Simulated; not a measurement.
**Ti4Ru: a trial structure relaxed**

The task: take a trial cell of Ti4Ru to zero force and stress.

Computed with an electronic-structure code (DFT PBE, scalar-relativistic, plane waves, PAW, unless a step's input says otherwise).

### Step 1. Starting point

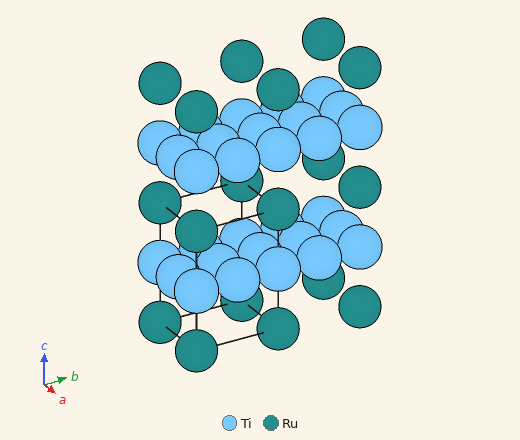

The starting structure, seen slightly off an axis (titanium blue, ruthenium teal). 1×2×2 cells are drawn. Atoms on the faces are drawn again on the opposite ones.

As a file:

```cif
data_structure
_symmetry_space_group_name_H-M 'P 1'
_symmetry_Int_Tables_number 1
_cell_length_a 4.4141
_cell_length_b 4.4141
_cell_length_c 4.5025
_cell_angle_alpha 90.000
_cell_angle_beta 90.000
_cell_angle_gamma 120.000
_cell_volume 75.98
loop_
_atom_site_label
_atom_site_type_symbol
_atom_site_fract_x
_atom_site_fract_y
_atom_site_fract_z
_atom_site_occupancy
Ti1 Ti 0.00000 0.00000 0.50000 1
Ti2 Ti 0.50290 0.00000 0.50000 1
Ti3 Ti 0.00000 0.50290 0.50000 1
Ti4 Ti 0.49710 0.49710 0.50000 1
Ru1 Ru 0.00000 0.00000 0.00000 1
```

Recipe of the guess: random cell by space group and Wyckoff sites (P-62m, No. 189). The dimensions are guesses.

### Step 2. The guess as it stands, on a coarse mesh

input.yaml

```yaml
crystal:
  lattice:
    - [4.41413485, 0.0, 0.0]
    - [-2.20706743, 3.82275292, 0.0]
    - [0.0, 0.0, 4.50251865]
  atoms:
    - { symbol: Ti, position: [0.0, 0.0, 0.5] }
    - { symbol: Ti, position: [0.50290403, 0.0, 0.5] }
    - { symbol: Ti, position: [0.0, 0.50290403, 0.5] }
    - { symbol: Ti, position: [0.49709597, 0.49709597, 0.5] }
    - { symbol: Ru, position: [0.0, 0.0, 0.0] }
basis:
  ecutwfc: 420
kpoints:
  mp_grid: { grid: [6, 6, 4] }
hamiltonian:
  xc: pbe
scf:
  occupations: { method: gaussian, width: 0.1 }
  lower_state_search: "off"
output:
  forces: true
  stress: true
  eigenvalues: true
```

Run with:

```sh
$ dft run input.yaml --threads 1 --pin off --max-ram 2560MiB --backend cpu --events-out ev --progress --plain --runs-dir out
```

Output (excerpt; [...] marks lines left out):

```text
[...]
SCF converged after 8 iterations
Free energy (F): -15865.514833 eV
[...]
E sigma→0 (E₀):  -15865.496312 eV
Entropy (-TS):   -0.037042 eV (-7.408 meV/atom)
Fermi energy:    15.592056 eV
[...]
--- Forces (eV/Å), atoms counted from 1 ---
  atom   1  Ti     0.00000000    -0.00000000     0.00000000
  atom   2  Ti    -0.03218606    -0.00000000     0.00000000
  atom   3  Ti     0.01609303    -0.02787395     0.00000000
  atom   4  Ti     0.01609303     0.02787395     0.00000000
  atom   5  Ru    -0.00000000     0.00000000     0.00000000
[...]
--- Stress (GPa, compression-positive) ---
       71.089606       0.000000      -0.000000
       -0.000000      71.089606      -0.000000
       -0.000000      -0.000000       2.701626
  P = ⅓ Tr σ = 48.2936 GPa (482.936 kbar)
--- Band table (eV; the first three rows and the last of 21) ---
[...]
```

It took 9.7 s on 1 thread of Intel Xeon at 2.70GHz, shared host; peak memory 0.36 GiB.

The probe gives pressure 48.3 GPa, largest force 0.03 eV/Å, gap on this mesh none (metal). A cheap, loose relaxation comes first.

(Continued in part 2 of 3.)
